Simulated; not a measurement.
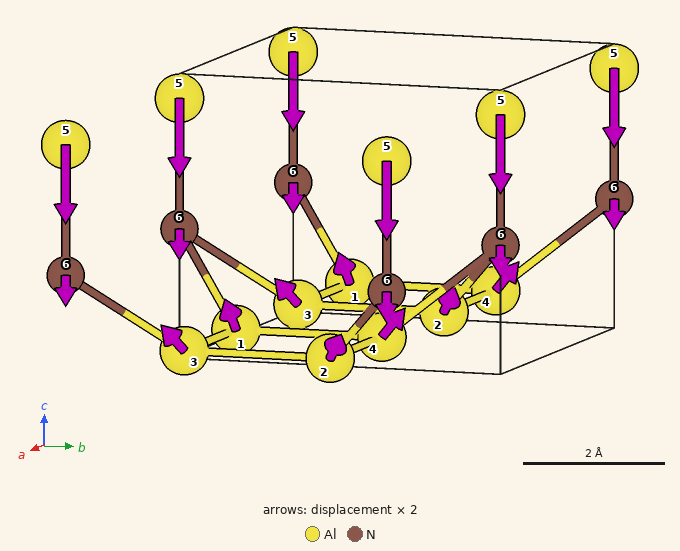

A relaxation of crystalline Al$_{5}$N (a generated structure, set up in P4mm) (coarse preliminary run). The starting structure is drawn; purple arrows show the displacements (the part carried along by the change of the cell is left out), magnified 2 times.

Style: ball-and-stick. Shown: the cell of the calculation, repeated 2 × 1 × 1 with one cell outlined, slightly off an axis.

Level of theory: DFT PBE, scalar-relativistic, plane waves, PAW. (plane-wave cutoff 420 eV; k-point mesh 4 × 4 × 4; occupations gaussian; smearing width 0.1 eV; no spin polarisation; cell and atoms relaxed; force threshold 0.04 eV/Å; at most 70 steps)

**Atoms of which element are displaced furthest, and by how much?**

Aluminium: up to 0.58 Å, against 0.23 Å for nitrogen.

**What happened in the run?**

After 8 accepted moves (10 points after the start) the energy has fallen by 1335 meV per atom. Largest force component: 10 eV/Å at the start, 0.013 eV/Å at the end. The pressure goes from 42.23 to 0.01 GPa. The SCF was repeated twice at an unchanged geometry on a basis and grid sized afresh for the cell, which shifted the energy by 22.3 meV per atom at most. Al5 moves most relative to the cell: 0.58 Å along −c. Largest moves by element: Al 0.58 Å, N 0.23 Å. The drawn cell changes as follows: a = b 4.833 → 5.279 Å (+9.2 %), c 4.076 → 4.791 Å (+17.5 %); the volume changes by +40.2 %. Near-neighbour distances that change, for instance: Al5–N6 2.203 → 2.934 Å, Al1–Al5 2.118 → 2.693 Å, Al1–Al3 2.196 → 2.667 Å, Al1–N6 2.216 → 2.088 Å. Bond angles that change, for instance: Al1–Al5–Al2 123.4° → 86.6°, Al1–Al5–Al3 77.0° → 58.0°, Al1–Al5–N6 118.3° → 136.7°. The space group stays P4mm (No. 99). Cost: 41 s on 1 thread of Intel(R) Xeon(R) Processor @ 2.70GHz (shared host), peak memory 0.36 GiB.

Limits of the set-up: the k-point mesh may be coarse for a cell with partly filled bands.
